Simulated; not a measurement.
Molecular dynamics, with input and output: WH2ClO2F3 (part 1 of 4)

- system: WH2ClO2F3
- method: RKS B3LYP-D4/def2-SVP

It belongs to a series of runs on one base structure; here: dynamics from the last frame of an earlier run. Figures and captions count atoms from 1; the log counts them from 0 in places.

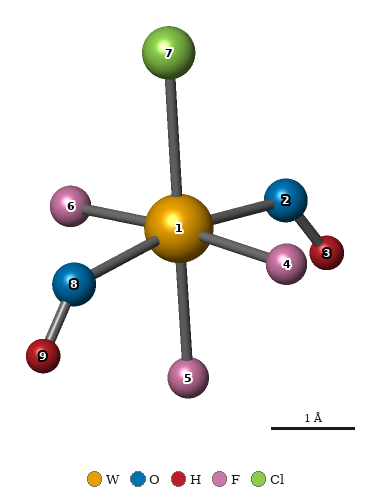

**Figure 1.** The structure as given in the input (ball-and-stick view, seen at a tilt; atoms are numbered from 1 in the order of the input). Sticks mark near contacts. Bond lengths as drawn: Cl–W 2.22 Å, F–W 1.86 to 1.94 Å, H–O 0.97 to 1.00 Å and O–W 1.86 to 1.87 Å.

**The input**
```yaml
crystal:
  periodic: [false, false, false]
  atoms:
    - { symbol: W, position_ang: [-0.024494, -0.255089, -0.02679] }
    - { symbol: O, position_ang: [-0.304794, -0.283472, 1.807363] }
    - { symbol: H, position_ang: [-0.369393, 0.475537, 2.46107] }
    - { symbol: F, position_ang: [1.834686, -0.08581, 0.199159] }
    - { symbol: F, position_ang: [-0.196146, 1.660013, 0.201524] }
    - { symbol: F, position_ang: [-1.868629, -0.259308, -0.277701] }
    - { symbol: Cl, position_ang: [0.056995, -2.470804, -0.191712] }
    - { symbol: O, position_ang: [0.261178, 0.123626, -1.839903] }
    - { symbol: H, position_ang: [0.360692, 0.912393, -2.402344] }
basis:
  gaussian: { orbitals: def2-SVP }
hamiltonian:
  xc: b3lyp
  dispersion: d4
md:
  timestep: 1.0
  n_steps: 150
  ensemble: nve
  temperature: 500.0
  initial_velocities: maxwell_boltzmann
  seed: 261034
```

Run on 4 threads of Arm Neoverse V1, 24 GiB of memory available, shared host.

Command:
```bash
dft run input.yaml --threads 4 --pin off --max-ram 5120MiB --backend cpu --events-out ev --progress --plain --runs-dir out
```

**Log**
```
Engine: dft, aarch64-unknown-linux-gnu
Functional definition: B3LYP
  parameter a0 = 0.2
  parameter ax = 0.72
  parameter ac = 0.81
  exchange = (1 - a0 - ax)*slater_x + ax*b88_x + a0*exact_x
  correlation = (1 - ac)*vwn_rpa_c + ac*lyp_c
1333 factors; integrals over basis functions are off by at most 2.2e-4 eV
mean field evaluation 1: about -26602.1054 eV, gradient 9.9e1 eV
mean field evaluation 2: about -26392.1743 eV, gradient 3.0e2 eV
mean field evaluation 4: about -26619.0055 eV, gradient 2.0e1 eV
mean field evaluation 8: about -26619.6736 eV, gradient 1.2e-1 eV
mean field evaluation 16: about -26619.7643 eV, gradient 2.0e-3 eV
mean field -26619.76427767 eV, -978.2582936800 hartree, gradient 6.1e-5 eV, S^2 0.000000; 0 other end points of the search recorded, 0 dependent functions left out
the calculation of the forces begins
reference -26619.76460388 eV, -978.2583056680 hartree; 38, 38 occupied and 92, 92 virtual orbitals, 1333 factors
md step     0: t =     0.00 fs  T =   500.0 K  F+E_penalty+E_count = -26620.17933834 eV  E_kin = 0.452410 eV  conserved = -26619.72692834 eV  (32 SCF iters)
these checks for a lower state are left out or cut short: starts, cluster_reference, orbital_swaps, neighbouring_geometries, increment
1333 factors; integrals over basis functions are off by at most 2.1e-4 eV
mean field -26619.78970147 eV, -978.2592279874 hartree, gradient 1.2e-5 eV, S^2 0.000000; 0 other end points of the search recorded, 0 dependent functions left out
the calculation of the forces begins
reference -26619.79002769 eV, -978.2592399759 hartree; 38, 38 occupied and 92, 92 virtual orbitals, 1333 factors
md step     1: t =     1.00 fs  T =   526.2 K  F+E_penalty+E_count = -26620.20535922 eV  E_kin = 0.476084 eV  conserved = -26619.72927534 eV  (36 SCF iters, 21 dispersion substeps)
[... from here on the SCF iterations and repeated set-up lines of each step are left out, up to the last step ...]
md step     2: t =     2.00 fs  T =   498.9 K  F+E_penalty+E_count = -26620.17580936 eV  E_kin = 0.451377 eV  conserved = -26619.72443189 eV  (36 SCF iters, 21 dispersion substeps)
md step     3: t =     3.00 fs  T =   482.6 K  F+E_penalty+E_count = -26620.15816285 eV  E_kin = 0.436644 eV  conserved = -26619.72151901 eV  (36 SCF iters, 21 dispersion substeps)
md step     4: t =     4.00 fs  T =   512.0 K  F+E_penalty+E_count = -26620.19037173 eV  E_kin = 0.463300 eV  conserved = -26619.72707217 eV  (35 SCF iters, 21 dispersion substeps)
md step     5: t =     5.00 fs  T =   519.6 K  F+E_penalty+E_count = -26620.19930355 eV  E_kin = 0.470183 eV  conserved = -26619.72912038 eV  (36 SCF iters, 21 dispersion substeps)
md step     6: t =     6.00 fs  T =   474.7 K  F+E_penalty+E_count = -26620.15399558 eV  E_kin = 0.429549 eV  conserved = -26619.72444682 eV  (36 SCF iters, 21 dispersion substeps)
md step     7: t =     7.00 fs  T =   438.0 K  F+E_penalty+E_count = -26620.11798160 eV  E_kin = 0.396336 eV  conserved = -26619.72164579 eV  (37 SCF iters, 21 dispersion substeps)
md step     8: t =     8.00 fs  T =   451.0 K  F+E_penalty+E_count = -26620.13247231 eV  E_kin = 0.408085 eV  conserved = -26619.72438699 eV  (38 SCF iters, 21 dispersion substeps)
md step     9: t =     9.00 fs  T =   474.1 K  F+E_penalty+E_count = -26620.15762362 eV  E_kin = 0.428969 eV  conserved = -26619.72865473 eV  (37 SCF iters, 21 dispersion substeps)
md step    10: t =    10.00 fs  T =   450.3 K  F+E_penalty+E_count = -26620.13460408 eV  E_kin = 0.407401 eV  conserved = -26619.72720305 eV  (37 SCF iters, 21 dispersion substeps)
md step    11: t =    11.00 fs  T =   402.5 K  F+E_penalty+E_count = -26620.08651072 eV  E_kin = 0.364229 eV  conserved = -26619.72228137 eV  (37 SCF iters, 21 dispersion substeps)
md step    12: t =    12.00 fs  T =   396.0 K  F+E_penalty+E_count = -26620.08182470 eV  E_kin = 0.358268 eV  conserved = -26619.72355632 eV  (37 SCF iters, 21 dispersion substeps)
md step    13: t =    13.00 fs  T =   413.2 K  F+E_penalty+E_count = -26620.10240169 eV  E_kin = 0.373854 eV  conserved = -26619.72854753 eV  (37 SCF iters, 21 dispersion substeps)
md step    14: t =    14.00 fs  T =   389.9 K  F+E_penalty+E_count = -26620.07973586 eV  E_kin = 0.352807 eV  conserved = -26619.72692886 eV  (37 SCF iters, 21 dispersion substeps)
md step    15: t =    15.00 fs  T =   341.5 K  F+E_penalty+E_count = -26620.03155493 eV  E_kin = 0.309001 eV  conserved = -26619.72255442 eV  (37 SCF iters, 21 dispersion substeps)
md step    16: t =    16.00 fs  T =   327.6 K  F+E_penalty+E_count = -26620.01896491 eV  E_kin = 0.296434 eV  conserved = -26619.72253083 eV  (37 SCF iters, 21 dispersion substeps)
md step    17: t =    17.00 fs  T =   349.6 K  F+E_penalty+E_count = -26620.04287103 eV  E_kin = 0.316349 eV  conserved = -26619.72652237 eV  (34 SCF iters, 21 dispersion substeps)
md step    18: t =    18.00 fs  T =   353.2 K  F+E_penalty+E_count = -26620.04762511 eV  E_kin = 0.319542 eV  conserved = -26619.72808322 eV  (37 SCF iters, 21 dispersion substeps)
md step    19: t =    19.00 fs  T =   320.0 K  F+E_penalty+E_count = -26620.01412200 eV  E_kin = 0.289513 eV  conserved = -26619.72460930 eV  (37 SCF iters, 21 dispersion substeps)
md step    20: t =    20.00 fs  T =   298.7 K  F+E_penalty+E_count = -26619.99278050 eV  E_kin = 0.270250 eV  conserved = -26619.72253038 eV  (36 SCF iters, 21 dispersion substeps)
md step    21: t =    21.00 fs  T =   316.1 K  F+E_penalty+E_count = -26620.01205840 eV  E_kin = 0.286003 eV  conserved = -26619.72605517 eV  (37 SCF iters, 21 dispersion substeps)
md step    22: t =    22.00 fs  T =   324.3 K  F+E_penalty+E_count = -26620.02183586 eV  E_kin = 0.293456 eV  conserved = -26619.72837941 eV  (37 SCF iters, 21 dispersion substeps)
md step    23: t =    23.00 fs  T =   291.3 K  F+E_penalty+E_count = -26619.98833225 eV  E_kin = 0.263558 eV  conserved = -26619.72477421 eV  (37 SCF iters, 21 dispersion substeps)
md step    24: t =    24.00 fs  T =   261.4 K  F+E_penalty+E_count = -26619.95875295 eV  E_kin = 0.236540 eV  conserved = -26619.72221345 eV  (38 SCF iters, 21 dispersion substeps)
md step    25: t =    25.00 fs  T =   271.4 K  F+E_penalty+E_count = -26619.96999547 eV  E_kin = 0.245532 eV  conserved = -26619.72446334 eV  (38 SCF iters, 21 dispersion substeps)
md step    26: t =    26.00 fs  T =   291.3 K  F+E_penalty+E_count = -26619.99114519 eV  E_kin = 0.263543 eV  conserved = -26619.72760217 eV  (37 SCF iters, 21 dispersion substeps)
md step    27: t =    27.00 fs  T =   280.3 K  F+E_penalty+E_count = -26619.98005675 eV  E_kin = 0.253648 eV  conserved = -26619.72640891 eV  (37 SCF iters, 21 dispersion substeps)
md step    28: t =    28.00 fs  T =   254.8 K  F+E_penalty+E_count = -26619.95424127 eV  E_kin = 0.230589 eV  conserved = -26619.72365222 eV  (38 SCF iters, 21 dispersion substeps)
md step    29: t =    29.00 fs  T =   255.1 K  F+E_penalty+E_count = -26619.95467622 eV  E_kin = 0.230863 eV  conserved = -26619.72381283 eV  (38 SCF iters, 21 dispersion substeps)
md step    30: t =    30.00 fs  T =   273.7 K  F+E_penalty+E_count = -26619.97522020 eV  E_kin = 0.247624 eV  conserved = -26619.72759636 eV  (37 SCF iters, 21 dispersion substeps)
md step    31: t =    31.00 fs  T =   262.7 K  F+E_penalty+E_count = -26619.96456444 eV  E_kin = 0.237686 eV  conserved = -26619.72687799 eV  (37 SCF iters, 21 dispersion substeps)
md step    32: t =    32.00 fs  T =   228.9 K  F+E_penalty+E_count = -26619.93018563 eV  E_kin = 0.207130 eV  conserved = -26619.72305572 eV  (37 SCF iters, 21 dispersion substeps)
md step    33: t =    33.00 fs  T =   223.0 K  F+E_penalty+E_count = -26619.92466989 eV  E_kin = 0.201752 eV  conserved = -26619.72291768 eV  (37 SCF iters, 21 dispersion substeps)
md step    34: t =    34.00 fs  T =   248.3 K  F+E_penalty+E_count = -26619.95092248 eV  E_kin = 0.224650 eV  conserved = -26619.72627275 eV  (37 SCF iters, 21 dispersion substeps)
md step    35: t =    35.00 fs  T =   260.4 K  F+E_penalty+E_count = -26619.96295052 eV  E_kin = 0.235579 eV  conserved = -26619.72737158 eV  (38 SCF iters, 21 dispersion substeps)
md step    36: t =    36.00 fs  T =   244.4 K  F+E_penalty+E_count = -26619.94616528 eV  E_kin = 0.221173 eV  conserved = -26619.72499190 eV  (34 SCF iters, 21 dispersion substeps)
md step    37: t =    37.00 fs  T =   235.1 K  F+E_penalty+E_count = -26619.93590642 eV  E_kin = 0.212724 eV  conserved = -26619.72318207 eV  (37 SCF iters, 21 dispersion substeps)
md step    38: t =    38.00 fs  T =   255.7 K  F+E_penalty+E_count = -26619.95704335 eV  E_kin = 0.231405 eV  conserved = -26619.72563792 eV  (37 SCF iters, 21 dispersion substeps)
md step    39: t =    39.00 fs  T =   271.5 K  F+E_penalty+E_count = -26619.97365960 eV  E_kin = 0.245634 eV  conserved = -26619.72802586 eV  (37 SCF iters, 21 dispersion substeps)
md step    40: t =    40.00 fs  T =   252.3 K  F+E_penalty+E_count = -26619.95302750 eV  E_kin = 0.228268 eV  conserved = -26619.72475958 eV  (37 SCF iters, 21 dispersion substeps)
md step    41: t =    41.00 fs  T =   237.7 K  F+E_penalty+E_count = -26619.93736690 eV  E_kin = 0.215040 eV  conserved = -26619.72232694 eV  (37 SCF iters, 21 dispersion substeps)
md step    42: t =    42.00 fs  T =   261.5 K  F+E_penalty+E_count = -26619.96119179 eV  E_kin = 0.236614 eV  conserved = -26619.72457798 eV  (36 SCF iters, 21 dispersion substeps)
md step    43: t =    43.00 fs  T =   293.8 K  F+E_penalty+E_count = -26619.99340834 eV  E_kin = 0.265799 eV  conserved = -26619.72760958 eV  (37 SCF iters, 21 dispersion substeps)
md step    44: t =    44.00 fs  T =   294.6 K  F+E_penalty+E_count = -26619.99299076 eV  E_kin = 0.266564 eV  conserved = -26619.72642643 eV  (36 SCF iters, 21 dispersion substeps)
md step    45: t =    45.00 fs  T =   280.7 K  F+E_penalty+E_count = -26619.97758834 eV  E_kin = 0.253993 eV  conserved = -26619.72359484 eV  (36 SCF iters, 21 dispersion substeps)
md step    46: t =    46.00 fs  T =   293.7 K  F+E_penalty+E_count = -26619.98961962 eV  E_kin = 0.265772 eV  conserved = -26619.72384733 eV  (36 SCF iters, 21 dispersion substeps)
md step    47: t =    47.00 fs  T =   325.1 K  F+E_penalty+E_count = -26620.02200512 eV  E_kin = 0.294196 eV  conserved = -26619.72780936 eV  (38 SCF iters, 21 dispersion substeps)
md step    48: t =    48.00 fs  T =   325.0 K  F+E_penalty+E_count = -26620.02093864 eV  E_kin = 0.294108 eV  conserved = -26619.72683053 eV  (37 SCF iters, 21 dispersion substeps)
md step    49: t =    49.00 fs  T =   302.0 K  F+E_penalty+E_count = -26619.99622191 eV  E_kin = 0.273272 eV  conserved = -26619.72295034 eV  (37 SCF iters, 21 dispersion substeps)
md step    50: t =    50.00 fs  T =   307.2 K  F+E_penalty+E_count = -26620.00092989 eV  E_kin = 0.277975 eV  conserved = -26619.72295468 eV  (38 SCF iters, 21 dispersion substeps)
md step    51: t =    51.00 fs  T =   341.7 K  F+E_penalty+E_count = -26620.03568028 eV  E_kin = 0.309168 eV  conserved = -26619.72651238 eV  (37 SCF iters, 21 dispersion substeps)
md step    52: t =    52.00 fs  T =   358.0 K  F+E_penalty+E_count = -26620.05161560 eV  E_kin = 0.323927 eV  conserved = -26619.72768897 eV  (37 SCF iters, 21 dispersion substeps)
md step    53: t =    53.00 fs  T =   342.2 K  F+E_penalty+E_count = -26620.03440264 eV  E_kin = 0.309615 eV  conserved = -26619.72478791 eV  (37 SCF iters, 21 dispersion substeps)
md step    54: t =    54.00 fs  T =   336.2 K  F+E_penalty+E_count = -26620.02710105 eV  E_kin = 0.304195 eV  conserved = -26619.72290575 eV  (37 SCF iters, 21 dispersion substeps)
md step    55: t =    55.00 fs  T =   364.3 K  F+E_penalty+E_count = -26620.05554067 eV  E_kin = 0.329614 eV  conserved = -26619.72592705 eV  (35 SCF iters, 21 dispersion substeps)
md step    56: t =    56.00 fs  T =   384.5 K  F+E_penalty+E_count = -26620.07610300 eV  E_kin = 0.347921 eV  conserved = -26619.72818223 eV  (37 SCF iters, 21 dispersion substeps)
md step    57: t =    57.00 fs  T =   366.0 K  F+E_penalty+E_count = -26620.05594190 eV  E_kin = 0.331178 eV  conserved = -26619.72476364 eV  (37 SCF iters, 21 dispersion substeps)
md step    58: t =    58.00 fs  T =   350.1 K  F+E_penalty+E_count = -26620.03903995 eV  E_kin = 0.316785 eV  conserved = -26619.72225456 eV  (37 SCF iters, 21 dispersion substeps)
md step    59: t =    59.00 fs  T =   372.0 K  F+E_penalty+E_count = -26620.06103550 eV  E_kin = 0.336594 eV  conserved = -26619.72444197 eV  (37 SCF iters, 21 dispersion substeps)
md step    60: t =    60.00 fs  T =   402.1 K  F+E_penalty+E_count = -26620.09157580 eV  E_kin = 0.363864 eV  conserved = -26619.72771207 eV  (37 SCF iters, 21 dispersion substeps)
md step    61: t =    61.00 fs  T =   398.2 K  F+E_penalty+E_count = -26620.08692377 eV  E_kin = 0.360286 eV  conserved = -26619.72663793 eV  (37 SCF iters, 21 dispersion substeps)
md step    62: t =    62.00 fs  T =   376.4 K  F+E_penalty+E_count = -26620.06414797 eV  E_kin = 0.340555 eV  conserved = -26619.72359317 eV  (37 SCF iters, 21 dispersion substeps)
md step    63: t =    63.00 fs  T =   381.3 K  F+E_penalty+E_count = -26620.06882728 eV  E_kin = 0.345027 eV  conserved = -26619.72380040 eV  (37 SCF iters, 21 dispersion substeps)
md step    64: t =    64.00 fs  T =   406.5 K  F+E_penalty+E_count = -26620.09549886 eV  E_kin = 0.367816 eV  conserved = -26619.72768295 eV  (37 SCF iters, 21 dispersion substeps)
md step    65: t =    65.00 fs  T =   401.2 K  F+E_penalty+E_count = -26620.09020084 eV  E_kin = 0.363054 eV  conserved = -26619.72714661 eV  (37 SCF iters, 21 dispersion substeps)
md step    66: t =    66.00 fs  T =   368.1 K  F+E_penalty+E_count = -26620.05638484 eV  E_kin = 0.333106 eV  conserved = -26619.72327921 eV  (37 SCF iters, 21 dispersion substeps)
md step    67: t =    67.00 fs  T =   357.6 K  F+E_penalty+E_count = -26620.04636973 eV  E_kin = 0.323576 eV  conserved = -26619.72279391 eV  (38 SCF iters, 21 dispersion substeps)
md step    68: t =    68.00 fs  T =   377.2 K  F+E_penalty+E_count = -26620.06743758 eV  E_kin = 0.341312 eV  conserved = -26619.72612518 eV  (38 SCF iters, 21 dispersion substeps)
md step    69: t =    69.00 fs  T =   382.4 K  F+E_penalty+E_count = -26620.07370960 eV  E_kin = 0.345995 eV  conserved = -26619.72771426 eV  (38 SCF iters, 21 dispersion substeps)
md step    70: t =    70.00 fs  T =   353.7 K  F+E_penalty+E_count = -26620.04523501 eV  E_kin = 0.320079 eV  conserved = -26619.72515586 eV  (37 SCF iters, 21 dispersion substeps)
md step    71: t =    71.00 fs  T =   328.2 K  F+E_penalty+E_count = -26620.02012651 eV  E_kin = 0.296955 eV  conserved = -26619.72317102 eV  (38 SCF iters, 21 dispersion substeps)
md step    72: t =    72.00 fs  T =   334.6 K  F+E_penalty+E_count = -26620.02803603 eV  E_kin = 0.302758 eV  conserved = -26619.72527809 eV  (37 SCF iters, 21 dispersion substeps)
md step    73: t =    73.00 fs  T =   341.6 K  F+E_penalty+E_count = -26620.03715833 eV  E_kin = 0.309090 eV  conserved = -26619.72806826 eV  (38 SCF iters, 21 dispersion substeps)
md step    74: t =    74.00 fs  T =   312.5 K  F+E_penalty+E_count = -26620.00819486 eV  E_kin = 0.282798 eV  conserved = -26619.72539692 eV  (33 SCF iters, 21 dispersion substeps)
md step    75: t =    75.00 fs  T =   278.4 K  F+E_penalty+E_count = -26619.97436123 eV  E_kin = 0.251892 eV  conserved = -26619.72246923 eV  (38 SCF iters, 21 dispersion substeps)
md step    76: t =    76.00 fs  T =   279.0 K  F+E_penalty+E_count = -26619.97643432 eV  E_kin = 0.252472 eV  conserved = -26619.72396254 eV  (38 SCF iters, 21 dispersion substeps)
md step    77: t =    77.00 fs  T =   294.7 K  F+E_penalty+E_count = -26619.99385386 eV  E_kin = 0.266654 eV  conserved = -26619.72719973 eV  (38 SCF iters, 21 dispersion substeps)
md step    78: t =    78.00 fs  T =   283.3 K  F+E_penalty+E_count = -26619.98302659 eV  E_kin = 0.256332 eV  conserved = -26619.72669465 eV  (37 SCF iters, 21 dispersion substeps)
md step    79: t =    79.00 fs  T =   252.2 K  F+E_penalty+E_count = -26619.95226969 eV  E_kin = 0.228184 eV  conserved = -26619.72408530 eV  (37 SCF iters, 21 dispersion substeps)
md step    80: t =    80.00 fs  T =   241.2 K  F+E_penalty+E_count = -26619.94175547 eV  E_kin = 0.218227 eV  conserved = -26619.72352837 eV  (37 SCF iters, 21 dispersion substeps)
md step    81: t =    81.00 fs  T =   254.8 K  F+E_penalty+E_count = -26619.95742367 eV  E_kin = 0.230584 eV  conserved = -26619.72683998 eV  (37 SCF iters, 21 dispersion substeps)
md step    82: t =    82.00 fs  T =   249.2 K  F+E_penalty+E_count = -26619.95284466 eV  E_kin = 0.225444 eV  conserved = -26619.72740088 eV  (37 SCF iters, 21 dispersion substeps)
md step    83: t =    83.00 fs  T =   214.6 K  F+E_penalty+E_count = -26619.91794347 eV  E_kin = 0.194217 eV  conserved = -26619.72372673 eV  (38 SCF iters, 21 dispersion substeps)
md step    84: t =    84.00 fs  T =   197.8 K  F+E_penalty+E_count = -26619.90153703 eV  E_kin = 0.178955 eV  conserved = -26619.72258243 eV  (37 SCF iters, 21 dispersion substeps)
md step    85: t =    85.00 fs  T =   215.0 K  F+E_penalty+E_count = -26619.92009979 eV  E_kin = 0.194539 eV  conserved = -26619.72556042 eV  (37 SCF iters, 21 dispersion substeps)
```

The B3LYP-D4/def2-SVP dynamics run behind this (9 atoms in its input) took 8.1 min on 4 threads of Arm Neoverse V1. The machine was shared with other jobs. The program was a development build.
